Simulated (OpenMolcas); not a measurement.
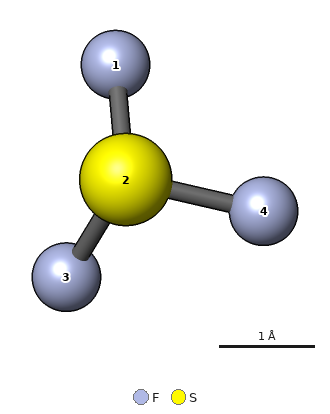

The structure as given in the input (ball-and-stick view, seen at a tilt; atoms are numbered from 1 in the order of the input).

## SF3 (charge +1): excited-state calculation (part 1 of 2)

The run: excited-state calculation of SF3, charge +1, SMILES F[S+](F)F. Method and program: RASSCF/6-31G* (OpenMolcas 26.06).

The geometry comes from this level: PBE0-D4/def2-TZVP.

## The input
```
&GATEWAY
  Coord = mol.xyz
  Basis = 6-31G*
  Group = NoSym
  RICD

&SEWARD

&RASSCF
  FileOrb = $CurrDir/step2.RasOrb
  Spin = 1
  Nactel = 4 1 0
  Inactive = 19
  Ras1 = 1
  Ras2 = 3
  CIRoot = 5 5 1
  OrbListing = Nothing
```

## File mol.xyz
```
4

F      0.623020     0.191030     1.167760
S      0.432770    -0.058560    -0.301740
F     -0.545420    -1.197460    -0.238600
F     -0.510370     1.064990    -0.627420
```

Machine: 1 thread of Intel Xeon (Granite Rapids), 64 GiB of memory available, shared host.

Launched with:
```bash
export MOLCAS_MEM=1860
pymolcas step6.inp > step6.log
```

## The program's output
```
--- Start Module: gateway ---

                                              &GATEWAY

                       available to each process: 1.9 GB of memory, 1 thread

++    Symmetry information:
      ---------------------

                    Character Table for C1

                             E
                    a        1  x, y, xy, Rz, z, xz, Ry, yz, Rx, I
--

++    Basis set information:
      ----------------------

      Basis set label: F.6-31G**....

      Electronic valence basis set:
      ------------------
      Associated Effective Charge   9.000000 au
      Associated Actual Charge      9.000000 au
      Nuclear Model: Point charge

      Shell  nPrim  nBasis  Cartesian Spherical Contaminant
         s      10       3        X
         p       4       2        X
         d       1       1        X

      Basis set label: S.6-31G**....

      Electronic valence basis set:
      ------------------
      Associated Effective Charge  16.000000 au
      Associated Actual Charge     16.000000 au
      Nuclear Model: Point charge

      Shell  nPrim  nBasis  Cartesian Spherical Contaminant
         s      16       4        X
         p      10       3        X
         d       1       1        X

      Basis set label: F.6-31G**....

      Electronic valence basis set:
      ------------------
      Associated Effective Charge   9.000000 au
      Associated Actual Charge      9.000000 au
      Nuclear Model: Point charge

      Shell  nPrim  nBasis  Cartesian Spherical Contaminant
         s      10       3        X
         p       4       2        X
         d       1       1        X
--

++    Molecular structure info:
      -------------------------

                    ************************************************
                    **** Cartesian Coordinates / bohr, angstrom ****
                    ************************************************

     Center  Label                x              y              z                     x              y              z
        1      F1               1.177337       0.360994       2.206747              0.623020       0.191030       1.167760
        2      S2               0.817817      -0.110662      -0.570206              0.432770      -0.058560      -0.301740
        3      F3              -1.030694      -2.262871      -0.450889             -0.545420      -1.197460      -0.238600
        4      F4              -0.964460       2.012539      -1.185652             -0.510370       1.064990      -0.627420

                    ***************************************
                    *    InterNuclear Distances / bohr    *
                    ***************************************

               1 F1            2 S2            3 F3            4 F4
    1 F1       0.000000
    2 S2       2.839574        0.000000
    3 F3       4.338560        2.839583        0.000000
    4 F4       4.338578        2.839589        4.338595        0.000000

                    *******************************************
                    *    InterNuclear Distances / angstrom    *
                    *******************************************

               1 F1            2 S2            3 F3            4 F4
    1 F1       0.000000
    2 S2       1.502638        0.000000
    3 F3       2.295867        1.502643        0.000000
    4 F4       2.295877        1.502646        2.295885        0.000000

                    **************************************
                    *    Valence Bond Angles / degree    *
                    **************************************
                          Atom centers                 Phi
                      1 F1       2 S2       3 F3        99.63
                      1 F1       2 S2       4 F4        99.63
                      3 F3       2 S2       4 F4        99.63
--

            Nuclear Potential Energy            208.14419218 au

--- Stop Module: gateway /rc=_RC_ALL_IS_WELL_ ---

--- Start Module: seward ---

                                              &SEWARD

                       available to each process: 1.9 GB of memory, 1 thread

               SEWARD will generate:
                  Multipole Moment integrals up to order  2
                  Kinetic Energy integrals
                  Nuclear Attraction integrals (point charge)
                  One-Electron Hamiltonian integrals
                  Velocity integrals
                  Orbital angular momentum around (  0.1193  -0.0161  -0.0832 )
                  Velocity quadrupole around (  0.1193  -0.0161  -0.0832 )
                  RI decomposed two-electron repulsion integrals stored Cholesky style
                   - acCD auxiliary basis
                   - CD Threshold:   1.00E-04

                   Integrals are discarded if absolute value <: 1.00E-14
                   Integral cutoff threshold is set to       <: 1.00E-16

            Nuclear Potential Energy            208.14419218 au

      Basis set specifications :
      Symmetry species         a
      Basis functions           64

--- Stop Module: seward /rc=_RC_ALL_IS_WELL_ ---

--- Start Module: rasscf ---

                                              &RASSCF

                       available to each process: 1.9 GB of memory, 1 thread

      Header of the ONEINT file:
      --------------------------

      OrdInt status: non-squared

      Cartesian coordinates in angstrom:
      -----------------------------------------------------
      No.  Label        X            Y            Z
      -----------------------------------------------------
       1   F1         0.62302000   0.19103000   1.16776000
       2   S2         0.43277000  -0.05856000  -0.30174000
       3   F3        -0.54542000  -1.19746000  -0.23860000
       4   F4        -0.51037000   1.06499000  -0.62742000
      -----------------------------------------------------
      Nuclear repulsion energy =  208.14419218

++    Wave function specifications:
      -----------------------------

      Number of closed shell electrons          38
      Number of electrons in active shells       4
      Max number of holes in RAS1 space          1
      Max nr of electrons in RAS3 space          0
      Number of inactive orbitals               19
      Number of active orbitals                  4
      Number of secondary orbitals              41
      Spin quantum number                      0.0
      State symmetry                             1
--

++    Orbital specifications:
      -----------------------

      Symmetry species                           1
                                                 a
      Frozen orbitals                            0
      Inactive orbitals                         19
      Active orbitals                            4
      RAS1 orbitals                              1
      RAS2 orbitals                              3
      RAS3 orbitals                              0
      Secondary orbitals                        41
      Deleted orbitals                           0
      Number of basis functions                 64
--

++    CI expansion specifications:
      ----------------------------

      Number of CSFs                            14
      Number of spin combinations               15
      Number of determinants                    27
      Number of root(s) required                 5
      Root chosen for geometry opt.              5
      CI roots used                              1     2     3     4     5
      weights                                0.200 0.200 0.200 0.200 0.200
      highest root included in the CI            5
      max. size of the explicit Hamiltonian     14
--

++    Optimization specifications:
      ----------------------------

      RASSCF algorithm: LK RI/DF
      Maximum number of macro iterations       200
      Maximum number of SX iterations          100
      Threshold for RASSCF energy            1.000E-08
      Threshold for max MO rotation          1.000E-01
      Threshold for max BLB element          1.000E-04
      Level shift parameter                  5.000E-01
      Make Quasi-Newton update
--

      The MO-coefficients are taken from the file:
      step2.RasOrb
      Title: RASSCF average (pseudo-natural) orbitals

      Total molecular charge    1.00

      ************************************************************************************************************************
      *                                            Wave function control section                                             *
      ************************************************************************************************************************

                                         RASSCF iterations: Energy and convergence statistics
                                         ----------------------------------------------------

          iter iter root      energy       change     param      element    value   shift minimum  type update hh:mm:ss
 Nr of preliminary CI iterations:   1
        1   1    4    0  -695.05244432    0.00E+00  -5.38E-04   19  22 1  1.05E-03*  0.56   0.00    SX    NO    0:00:00
        2   1    4    0  -695.05244997   -5.65E-06* -2.74E-04   19  22 1  5.76E-04*  0.56   0.00    SX    NO    0:00:00
        3   1    4    0  -695.05245135   -1.38E-06* -1.56E-04   19  22 1  3.27E-04*  0.56   0.00    SX    NO    0:00:00
        4   1    4    0  -695.05245174   -3.92E-07* -8.99E-05   19  22 1  1.89E-04*  0.56   0.00    SX    NO    0:00:00
        5   1    3    0  -695.05245186   -1.22E-07* -1.17E-04   19  22 1  1.11E-04*  0.56   2.30    LS   YES    0:00:00
        6   1    3    0  -695.05245192   -5.79E-08* -2.61E-05   21  24 1  2.66E-05   0.56   1.01    QN   YES    0:00:00
        7   1    3    0  -695.05245193   -3.79E-09  -9.20E-05   21  24 1  1.63E-05   0.56   2.50    QN   YES    0:00:00
      Convergence after  7 iterations
        8   1    3    0  -695.05245193   -4.76E-09  -9.20E-05   18  20 1  1.23E-05   0.56   2.50    QN   YES    0:00:00

      ************************************************************************************************************************
                                                      Wave function printout:
                       occupation of active orbitals, and spin coupling of open shells (u,d: Spin up or down)
      ************************************************************************************************************************

      Note: transformation to natural orbitals
      has been made, which may change the order of the CSFs.

      printout of CI-coefficients larger than  0.05 for root  1
      energy=    -695.407307
      conf/sym  1111     Coeff  Weight
             1  2200   0.99392 0.98787
             6  2020  -0.07171 0.00514
             8  2002  -0.07171 0.00514

      printout of CI-coefficients larger than  0.05 for root  2
      energy=    -695.012513
      conf/sym  1111     Coeff  Weight
             2  2ud0   0.94805 0.89880
             3  2u0d  -0.19281 0.03718
             5  u20d  -0.23205 0.05385
             7  20ud   0.07106 0.00505
```

The OpenMolcas run behind this (4 atoms in its input) took 2 s of wall time on one thread of Intel Xeon 6975P-C (Granite Rapids). The machine was shared with other jobs.
